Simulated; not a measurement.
## Run report: GaN2H6Cl, geometry relaxation

The run: geometry relaxation of GaN2H6Cl. Method and program: RHF/def2-SVP.

The input holds or restrains some coordinates. It belongs to a series of runs on one base structure; here: pulled along the bonds that form and break, towards end B. Figures and captions count atoms from 1; the log counts them from 0 in places.

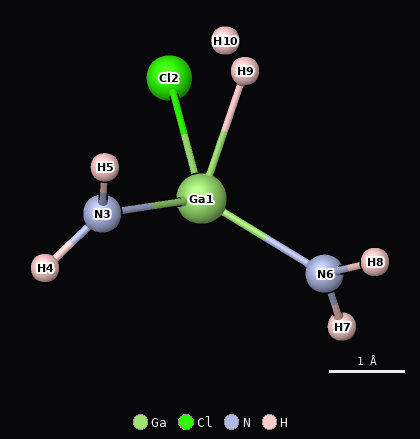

Fig. 1: The starting structure (ball-and-stick view, seen at a tilt; atoms are numbered from 1 in the order of the input). Sticks mark near contacts. Bond lengths as drawn: Cl–Ga 2.59 Å, Ga–H 1.87 Å, Ga–N 1.93 Å and H–N 1.06 Å.

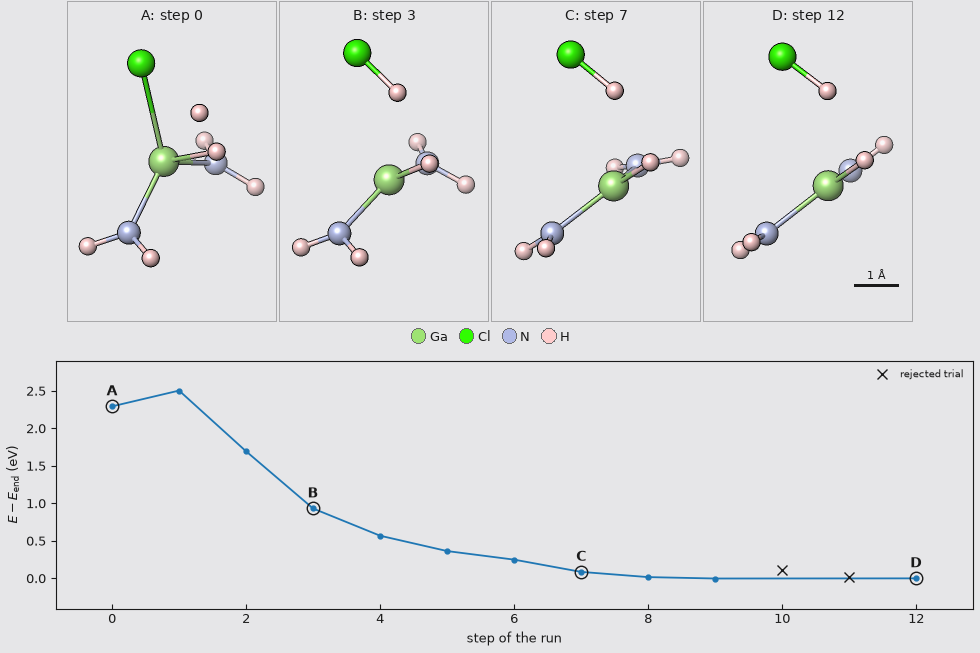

Fig. 2: Frames of the restrained relaxation (ball-and-stick view, seen at a tilt) above the curves, on which the letters mark them (the first geometry is step 0 here and step 1 in the log).

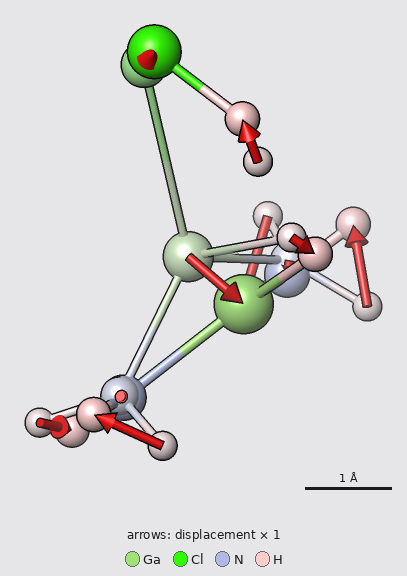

Fig. 3: Start (faint) and end (solid) with the displacements as red arrows, at true length (ball-and-stick view, seen at a tilt). The two geometries are laid on each other by the best rigid fit. H8 moves most after the best rigid fit: 1.02 Å. Largest moves by element: H 1.02 Å, Ga 0.87 Å, Cl 0.47 Å, N 0.17 Å. Among the contacts that change: Ga1–Cl2 2.590 → 3.444 Å, Cl2–H10 1.826 → 1.326 Å, Ga1–H9 1.870 → 1.571 Å, Ga1–N3 1.930 → 1.815 Å. New bonds form: Cl2–H10 (1.83 → 1.33 Å). Bonds break: Ga1–Cl2 (2.59 → 3.44 Å). Among the angles that change: N3–Ga1–H9 96.8° → 120.1°, N6–Ga1–H9 101.3° → 119.6°, H4–N3–H5 120.0° → 110.9°. After 12 geometry steps the energy has fallen by 2.294 eV. Largest force component: 3.3 eV/Å at the start, 1.3 eV/Å at the end. The line search rejected the trial steps at points 10, 11 (counted from 0) and went back. (Atoms are counted from 1 in the order of the input.)

The input and output of the run follow.

**The input**
```yaml
crystal:
  periodic: [false, false, false]
  atoms:
    - { symbol: Ga, position_ang: [0.0, 0.0, 0.0] }
    - { symbol: Cl, position_ang: [0.0, 0.0, 2.59] }
    - { symbol: "N", position_ang: [1.6714, 0.0, -0.965] }
    - { symbol: H, position_ang: [2.138, -0.9179, -1.2168] }
    - { symbol: H, position_ang: [2.1227, 0.9179, -1.2432] }
    - { symbol: "N", position_ang: [-1.6714, 0.0, -0.965] }
    - { symbol: H, position_ang: [-2.3403, -0.8164, -0.8664] }
    - { symbol: H, position_ang: [-1.9204, 0.8164, -1.5936] }
    - { symbol: H, position_ang: [0.0838, 1.7726, 0.5897] }
    - { symbol: H, position_ang: [0.0713, 1.5086, 1.5637] }
basis:
  gaussian: { orbitals: def2-SVP }
hamiltonian:
  xc: hf
relax:
  f_tol: 0.15
  max_steps: 25
  restrain:
    - { distance: [0, 8], at: 1.57, k: 30.0 }
    - { distance: [9, 1], at: 1.37, k: 30.0 }
    - { distance: [0, 1], at: 3.44, k: 30.0 }
    - { distance: [9, 8], at: 1.86, k: 30.0 }
```

Command:
```bash
dft run input.yaml --threads 2 --pin off --max-ram 3072MiB --backend cpu --events-out ev --progress --plain --runs-dir out
```

**Output**
```
The last accepted step is kept in [file] (removed where the run ends without a failure and the disk answers)
Engine: dft, x86_64-unknown-linux-gnu
Functional definition: HF
  exchange = exact_x
  correlation = 0
1158 factors; integrals over basis functions are off by at most 3.0e-4 eV
mean field evaluation 1: about -67877.6382 eV, gradient 4.2e1 eV
mean field evaluation 2: about -67877.6818 eV, gradient 4.2e1 eV
mean field evaluation 4: about -67881.7723 eV, gradient 3.1e0 eV
mean field evaluation 8: about -67881.8143 eV, gradient 5.9e-4 eV
mean field -67881.81426852 eV, -2494.6106624218 hartree, gradient 2.1e-5 eV, S^2 0.000000; 0 other end points of the search recorded, 0 dependent functions left out
the calculation of the forces begins
reference -67881.81426852 eV, -2494.6106624218 hartree; 34, 34 occupied and 74, 74 virtual orbitals, 1158 factors
relax step   1: F+E_penalty+E_count = -67881.81426852 eV  Δ(F+E_penalty+E_count) = +0.000e0 eV  max|allowed force component| = 3.335e0 eV/Å  E_restraint = 26.16374843 eV  max|allowed force component, restraints' pulls added| = 2.899e1 eV/Å  Δτ_max = 0.0000 Å  (35 SCF iters, accepted)
  distance Ga 0 - H 8 = 1.8700 Å
  distance H 9 - Cl 1 = 1.8260 Å
  distance Ga 0 - Cl 1 = 2.5900 Å
  distance H 9 - H 8 = 1.0092 Å
these checks for a lower state are left out or cut short: starts, cluster_reference, orbital_swaps, neighbouring_geometries, increment
1158 factors; integrals over basis functions are off by at most 3.3e-4 eV
mean field evaluation 16: about -67881.6035 eV, gradient 1.7e-2 eV
mean field -67881.60351484 eV, -2494.6029173669 hartree, gradient 1.3e-5 eV, S^2 0.000000; 0 other end points of the search recorded, 0 dependent functions left out
[... from here on the field's lines of each further geometry are left out, up to the last ...]
relax step   2: F+E_penalty+E_count = -67881.60351484 eV  Δ(F+E_penalty+E_count) = +2.108e-1 eV  max|allowed force component| = 2.414e0 eV/Å  E_restraint = 11.29153163 eV  max|allowed force component, restraints' pulls added| = 2.036e1 eV/Å  Δτ_max = 0.1949 Å  (38 SCF iters, accepted)
relax step   3: F+E_penalty+E_count = -67882.41359034 eV  Δ(F+E_penalty+E_count) = -8.101e-1 eV  max|allowed force component| = 2.607e0 eV/Å  E_restraint = 3.06052493 eV  max|allowed force component, restraints' pulls added| = 1.065e1 eV/Å  Δτ_max = 0.1949 Å  (34 SCF iters, accepted)
relax step   4: F+E_penalty+E_count = -67883.17642851 eV  Δ(F+E_penalty+E_count) = -7.628e-1 eV  max|allowed force component| = 1.201e0 eV/Å  E_restraint = 0.19620883 eV  max|allowed force component, restraints' pulls added| = 3.257e0 eV/Å  Δτ_max = 0.1946 Å  (32 SCF iters, accepted)
relax step   5: F+E_penalty+E_count = -67883.53955394 eV  Δ(F+E_penalty+E_count) = -3.631e-1 eV  max|allowed force component| = 1.047e0 eV/Å  E_restraint = 0.04269687 eV  max|allowed force component, restraints' pulls added| = 1.047e0 eV/Å  Δτ_max = 0.1946 Å  (33 SCF iters, accepted)
relax step   6: F+E_penalty+E_count = -67883.74412263 eV  Δ(F+E_penalty+E_count) = -2.046e-1 eV  max|allowed force component| = 1.235e0 eV/Å  E_restraint = 0.03434813 eV  max|allowed force component, restraints' pulls added| = 6.009e-1 eV/Å  Δτ_max = 0.2000 Å  (33 SCF iters, accepted)
relax step   7: F+E_penalty+E_count = -67883.85857861 eV  Δ(F+E_penalty+E_count) = -1.145e-1 eV  max|allowed force component| = 1.437e0 eV/Å  E_restraint = 0.01817782 eV  max|allowed force component, restraints' pulls added| = 1.150e0 eV/Å  Δτ_max = 0.1940 Å  (33 SCF iters, accepted)
relax step   8: F+E_penalty+E_count = -67884.02198975 eV  Δ(F+E_penalty+E_count) = -1.634e-1 eV  max|allowed force component| = 1.253e0 eV/Å  E_restraint = 0.02827450 eV  max|allowed force component, restraints' pulls added| = 3.161e-1 eV/Å  Δτ_max = 0.2000 Å  (32 SCF iters, accepted)
relax step   9: F+E_penalty+E_count = -67884.09148361 eV  Δ(F+E_penalty+E_count) = -6.949e-2 eV  max|allowed force component| = 1.141e0 eV/Å  E_restraint = 0.03388458 eV  max|allowed force component, restraints' pulls added| = 1.821e-1 eV/Å  Δτ_max = 0.2000 Å  (31 SCF iters, accepted)
relax step  10: F+E_penalty+E_count = -67884.11023352 eV  Δ(F+E_penalty+E_count) = -1.875e-2 eV  max|allowed force component| = 1.166e0 eV/Å  E_restraint = 0.03419159 eV  max|allowed force component, restraints' pulls added| = 6.687e-2 eV/Å  Δτ_max = 0.1800 Å  (32 SCF iters, accepted)
relax step  11: F+E_penalty+E_count = -67883.99903302 eV  Δ(F+E_penalty+E_count) = +1.112e-1 eV  max|allowed force component| = 2.199e0 eV/Å  E_restraint = 0.00667691 eV  max|allowed force component, restraints' pulls added| = 2.271e0 eV/Å  Δτ_max = 0.1944 Å  (32 SCF iters, rejected (line search))
relax step  12: F+E_penalty+E_count = -67884.09238224 eV  Δ(F+E_penalty+E_count) = +1.785e-2 eV  max|allowed force component| = 1.481e0 eV/Å  E_restraint = 0.01929774 eV  max|allowed force component, restraints' pulls added| = 5.860e-1 eV/Å  Δτ_max = 0.0931 Å  (31 SCF iters, rejected (line search))
the calculation of the forces begins
reference -67884.10826674 eV, -2494.6949653013 hartree; 34, 34 occupied and 74, 74 virtual orbitals, 1158 factors
relax step  13: F+E_penalty+E_count = -67884.10826674 eV  Δ(F+E_penalty+E_count) = +1.967e-3 eV  max|allowed force component| = 1.251e0 eV/Å  E_restraint = 0.02985679 eV  max|allowed force component, restraints' pulls added| = 1.308e-1 eV/Å  Δτ_max = 0.0453 Å  (33 SCF iters, accepted)
  distance Ga 0 - H 8 = 1.5713 Å
  distance H 9 - Cl 1 = 1.3260 Å
  distance Ga 0 - Cl 1 = 3.4441 Å
  distance H 9 - H 8 = 1.8662 Å
1158 factors; integrals over basis functions are off by at most 8.9e-4 eV
mean field -67884.10826674 eV, -2494.6949653013 hartree, gradient 2.5e-5 eV, S^2 0.000000; 1 other end points of the search recorded, 0 dependent functions left out
the calculation of the forces begins
reference -67884.10826674 eV, -2494.6949653013 hartree; 34, 34 occupied and 74, 74 virtual orbitals, 1158 factors
Total energy: -67884.10826674 eV, -2494.6949653013 hartree
Atom 0 at     0.000804     0.692679    -0.534153 Å, force    -0.013664    -0.026051    -0.152797 eV/Å
Atom 1 at     0.111207     0.365992     2.892602 Å, force    -0.073698     1.174967    -0.738969 eV/Å
Atom 2 at     1.575505    -0.058746    -1.035513 Å, force     0.015052    -0.010352    -0.017367 eV/Å
Atom 3 at     1.661480    -0.910770    -1.553344 Å, force    -0.007909     0.009107     0.008545 eV/Å
Atom 4 at     2.469616     0.258929    -0.718887 Å, force    -0.005529    -0.000546    -0.000625 eV/Å
Atom 5 at    -1.572132    -0.006787    -1.114145 Å, force     0.008544    -0.002315     0.006169 eV/Å
Atom 6 at    -1.669729    -0.870482    -1.610018 Å, force     0.011364     0.013968     0.001523 eV/Å
Atom 7 at    -2.466148     0.372899    -0.875845 Å, force    -0.010739    -0.007463     0.001738 eV/Å
Atom 8 at    -0.005997     2.003009     0.333046 Å, force    -0.002211     0.099305    -0.183645 eV/Å
Atom 9 at     0.050494     1.434477     2.109657 Å, force     0.078790    -1.250620     1.075428 eV/Å
Dipole moment:    -0.014568     0.015368    -0.222133 e Å
```

**Trajectory as extended XYZ (Å, eV, eV/Å), 13 frames, from step=1 to step=13**
```
10
Properties=species:S:1:pos:R:3:forces:R:3 step=1 energy=-67881.81427
Ga    0.0000    0.0000    0.0000    0.0550   1.1392  -1.0840
Cl    0.0000    0.0000    2.5900   -0.0589  -0.8115  -1.1398
N     1.6714    0.0000   -0.9650   -0.3270  -0.4965   0.4663
H     2.1380   -0.9179   -1.2168   -0.6930   2.6197   0.3636
H     2.1227    0.9179   -1.2432   -0.6908  -2.5356   0.6291
N    -1.6714    0.0000   -0.9650    0.2059  -0.7116   0.7330
H    -2.3403   -0.8164   -0.8664    1.1918   2.4058  -0.5752
H    -1.9204    0.8164   -1.5936    0.2928  -2.2441   1.4493
H     0.0838    1.7726    0.5897    0.0039   0.2347   2.4923
H     0.0713    1.5086    1.5637    0.0203   0.3998  -3.3346
10
Properties=species:S:1:pos:R:3:forces:R:3 step=2 energy=-67881.60351
Ga    0.0024    0.0721   -0.1476    0.1087   2.4139  -0.8735
Cl    0.0028    0.0640    2.7115    0.0590   1.5600  -1.7253
N     1.6752   -0.0013   -0.9673   -0.0734  -0.9091   0.1748
H     2.1345   -0.8997   -1.2148   -0.3418   1.9499   0.0895
H     2.1205    0.8987   -1.2395   -0.3675  -1.8561   0.5107
N    -1.6748   -0.0022   -0.9662   -0.0821  -0.9364   0.4239
H    -2.3331   -0.7998   -0.8701    0.7796   1.7434  -0.5799
H    -1.9211    0.7987   -1.5842    0.0493  -1.6413   1.0674
H     0.0827    1.7514    0.4466   -0.0399  -0.4290   1.1793
H     0.0661    1.3993    1.7250   -0.0919  -1.8952  -0.2668
10
Properties=species:S:1:pos:R:3:forces:R:3 step=3 energy=-67882.41359
Ga    0.0053    0.1591   -0.2866    0.0210   2.6074  -0.3564
Cl    0.0062    0.1369    2.8028    0.1037   2.4015  -1.9693
N     1.6790   -0.0109   -0.9692    0.2599  -0.7624  -0.0781
H     2.1341   -0.8850   -1.2168    0.0508   1.0976  -0.1931
H     2.1190    0.8788   -1.2338   -0.0469  -1.3800   0.3779
N    -1.6786   -0.0113   -0.9671   -0.2361  -0.6948   0.0331
H    -2.3282   -0.7872   -0.8766    0.2785   0.9336  -0.5386
H    -1.9237    0.7816   -1.5733   -0.2517  -1.1918   0.7326
H     0.0810    1.7267    0.3260   -0.0559  -0.4478   0.1939
H     0.0610    1.2924    1.8880   -0.1233  -2.5634   1.7980
10
Properties=species:S:1:pos:R:3:forces:R:3 step=4 energy=-67883.17643
Ga    0.0064    0.2836   -0.4361   -0.0376   1.2006   0.1831
Cl    0.0097    0.2075    2.9012    0.0321   0.8430  -0.7408
N     1.6932   -0.0304   -0.9773   -0.1457  -0.2050   0.0390
H     2.1447   -0.8788   -1.2347    0.3427   0.1319  -0.4026
H     2.1391    0.8418   -1.2248    0.4436  -0.7251   0.1467
N    -1.6889   -0.0290   -0.9803    0.2891  -0.1331  -0.0715
H    -2.3297   -0.7854   -0.8932   -0.1828   0.0459  -0.3735
H    -1.9540    0.7540   -1.5612   -0.6730  -0.5700   0.2236
H     0.0773    1.7083    0.2590   -0.0262   0.3069   0.0734
H     0.0572    1.2096    2.0408   -0.0422  -0.8951   0.9226
10
Properties=species:S:1:pos:R:3:forces:R:3 step=5 energy=-67883.53955
Ga    0.0076    0.4648   -0.5071    0.0495  -0.0307   0.0536
Cl    0.0070    0.2026    2.9228    0.0398   0.9137  -0.7941
N     1.6904   -0.0532   -0.9937   -0.2068   0.7050   0.0560
H     2.0727   -0.9270   -1.2978    0.0154   0.2598  -0.1747
H     2.2849    0.7620   -1.1395    0.0311  -1.0471   0.1583
N    -1.6793   -0.0496   -1.0080    0.3334   0.6565  -0.2793
H    -2.2498   -0.8665   -0.9167    0.1285   0.1323  -0.2084
H    -2.1027    0.7175   -1.5246   -0.3393  -0.8160   0.4126
H     0.0673    1.8298    0.2976   -0.0016   0.1678  -0.2433
H     0.0571    1.2010    2.0603   -0.0500  -0.9413   1.0193
10
Properties=species:S:1:pos:R:3:forces:R:3 step=6 energy=-67883.74412
Ga    0.0130    0.5155   -0.4885    0.0382   0.1162  -0.2539
Cl    0.0825    0.2542    2.9423   -0.1644   0.9280  -0.9610
N     1.6602   -0.0628   -0.9843    0.2569   0.2900  -0.0409
H     1.9773   -0.9251   -1.3837   -0.1135   0.1442  -0.0313
H     2.3636    0.6641   -1.0313   -0.1172  -0.6009   0.1296
N    -1.6556   -0.0295   -0.9829   -0.2965   0.1860  -0.1840
H    -2.1171   -0.9166   -1.0577    0.3221   0.0856  -0.0752
H    -2.2103    0.7011   -1.4073   -0.0329  -0.3592   0.3085
H     0.0788    1.8950    0.2793   -0.0489   0.1145  -0.1268
H    -0.0373    1.1853    2.0075    0.1562  -0.9044   1.2351
10
Properties=species:S:1:pos:R:3:forces:R:3 step=7 energy=-67883.85858
Ga    0.0121    0.5857   -0.5364    0.1430  -0.1088  -0.0954
Cl    0.0620    0.2438    2.8877   -0.1143   1.4010  -1.0576
N     1.6469   -0.0708   -0.9991    0.5758   0.5148  -0.0177
H     1.9104   -0.9330   -1.4392   -0.1729   0.1563   0.0308
H     2.4441    0.5626   -0.9316   -0.5997  -0.6938   0.0366
N    -1.6511   -0.0251   -0.9666   -0.9868  -0.4614  -0.5969
H    -1.9847   -0.9702   -1.1889    0.5852   1.1503   0.1602
H    -2.3340    0.6728   -1.2687    0.4681  -0.7261   0.4210
H     0.0599    1.9278    0.2864   -0.0071   0.2053  -0.2191
H    -0.0105    1.2876    2.0500    0.1087  -1.4374   1.3382
10
Properties=species:S:1:pos:R:3:forces:R:3 step=8 energy=-67884.02199
Ga    0.0181    0.6358   -0.5350    0.0404  -0.0922  -0.1243
Cl    0.0425    0.2923    2.8909   -0.0628   1.2004  -0.8428
N     1.6252   -0.0724   -1.0154    0.0194   0.1992   0.0371
H     1.7949   -0.9164   -1.5247   -0.0479   0.0204  -0.0089
H     2.4767    0.4395   -0.8617   -0.1498  -0.2186   0.0206
N    -1.6143   -0.0324   -0.9982   -0.1069  -0.0610  -0.1577
H    -1.8345   -0.9600   -1.3206    0.1494   0.3161   0.0155
H    -2.3943    0.5899   -1.1270    0.1007  -0.2414   0.1527
H     0.0467    1.9655    0.3110   -0.0027   0.1304  -0.2471
H    -0.0060    1.3395    2.0743    0.0602  -1.2534   1.1549
10
Properties=species:S:1:pos:R:3:forces:R:3 step=9 energy=-67884.09148
Ga    0.0231    0.6657   -0.5420   -0.0015  -0.0220  -0.1663
Cl    0.0387    0.3288    2.8852   -0.0494   1.0843  -0.7460
N     1.6119   -0.0493   -1.0595    0.0412   0.0613   0.0653
H     1.7351   -0.9114   -1.5511   -0.0207  -0.0055  -0.0151
H     2.4952    0.3339   -0.7778   -0.1186  -0.0825  -0.0205
N    -1.5836   -0.0217   -1.0452   -0.0914   0.1086  -0.0069
H    -1.7503   -0.9251   -1.4427    0.0312   0.0612  -0.0321
H    -2.4374    0.4998   -0.9537    0.1466  -0.1821   0.0380
H     0.0282    1.9889    0.3088    0.0121   0.1175  -0.1868
H    -0.0058    1.3716    2.0714    0.0505  -1.1408   1.0704
10
Properties=species:S:1:pos:R:3:forces:R:3 step=10 energy=-67884.11023
Ga   -0.0029    0.6865   -0.5311    0.0598  -0.0046  -0.1778
Cl    0.1561    0.3710    2.8961   -0.1634   1.0957  -0.7036
N     1.5753   -0.0679   -1.0188   -0.0075   0.0112  -0.0170
H     1.6675   -0.9068   -1.5556   -0.0161  -0.0134  -0.0008
H     2.4696    0.2615   -0.7155   -0.0038   0.0053   0.0163
N    -1.5737    0.0006   -1.1294   -0.0306  -0.0098   0.0293
H    -1.6793   -0.8756   -1.6006    0.0143   0.0084  -0.0101
H    -2.4642    0.3877   -0.8890   -0.0130  -0.0176  -0.0054
H    -0.0138    2.0004    0.3309   -0.0108   0.0910  -0.1721
H     0.0205    1.4239    2.1065    0.1712  -1.1662   1.0413
10
Properties=species:S:1:pos:R:3:forces:R:3 step=11 energy=-67883.99903 accepted=F
Ga   -0.0030    0.6964   -0.5365   -0.0891  -0.0339  -0.1241
Cl   -0.0257    0.3584    2.8964    0.4921   2.1126  -1.3380
N     1.5710   -0.0505   -1.0452    0.0637  -0.0012   0.0057
H     1.6534   -0.9004   -1.5670   -0.0063   0.0027   0.0114
H     2.4656    0.2556   -0.7179   -0.0124   0.0012  -0.0234
N    -1.5697   -0.0143   -1.1197   -0.2075   0.0573   0.0412
H    -1.6538   -0.8684   -1.6362   -0.0035   0.0558   0.0391
H    -2.4715    0.3302   -0.8398    0.2135  -0.0990  -0.0864
H    -0.0196    2.0027    0.3363    0.0503   0.1033  -0.1825
H     0.2083    1.4715    2.1231   -0.5007  -2.1988   1.6571
10
Properties=species:S:1:pos:R:3:forces:R:3 step=12 energy=-67884.09238 accepted=F
Ga   -0.0008    0.6947   -0.5375   -0.0449  -0.0305  -0.1261
Cl    0.0650    0.3625    2.8915    0.0715   1.3999  -0.8721
N     1.5741   -0.0557   -1.0388    0.0375   0.0004  -0.0069
H     1.6598   -0.9072   -1.5573   -0.0100   0.0022   0.0060
H     2.4677    0.2563   -0.7148   -0.0091   0.0015  -0.0098
N    -1.5716   -0.0091   -1.1172   -0.0574   0.0121   0.0066
H    -1.6652   -0.8694   -1.6201    0.0078   0.0235   0.0104
H    -2.4680    0.3577   -0.8625    0.0517  -0.0320  -0.0220
H    -0.0155    2.0020    0.3342    0.0233   0.1039  -0.1898
H     0.1095    1.4494    2.1160   -0.0705  -1.4810   1.2037
10
Properties=species:S:1:pos:R:3:forces:R:3 step=13 energy=-67884.10827
Ga    0.0008    0.6927   -0.5342   -0.0137  -0.0261  -0.1528
Cl    0.1112    0.3660    2.8926   -0.0737   1.1750  -0.7390
N     1.5755   -0.0587   -1.0355    0.0151  -0.0104  -0.0174
H     1.6615   -0.9108   -1.5533   -0.0079   0.0091   0.0085
H     2.4696    0.2589   -0.7189   -0.0055  -0.0005  -0.0006
N    -1.5721   -0.0068   -1.1141    0.0085  -0.0023   0.0062
H    -1.6697   -0.8705   -1.6100    0.0114   0.0140   0.0015
H    -2.4661    0.3729   -0.8758   -0.0107  -0.0075   0.0017
H    -0.0060    2.0030    0.3330   -0.0022   0.0993  -0.1836
H     0.0505    1.4345    2.1097    0.0788  -1.2506   1.0754
```

**Summary**

- outcome: converged under the restraints of the input
- total energy: −67884.1083 eV
- mean-field energy: −67884.1083 eV
- largest force (length of the vector) at the end, held atoms and coordinates included: 1.651 eV/Å
- hardware: 2 threads of Intel Xeon @ 2.50GHz (Skylake/Cascade Lake), 189 GiB of memory available, shared host
- wall time: 61 s (CPU time 1.9 min)
- peak memory: 0.25 GiB
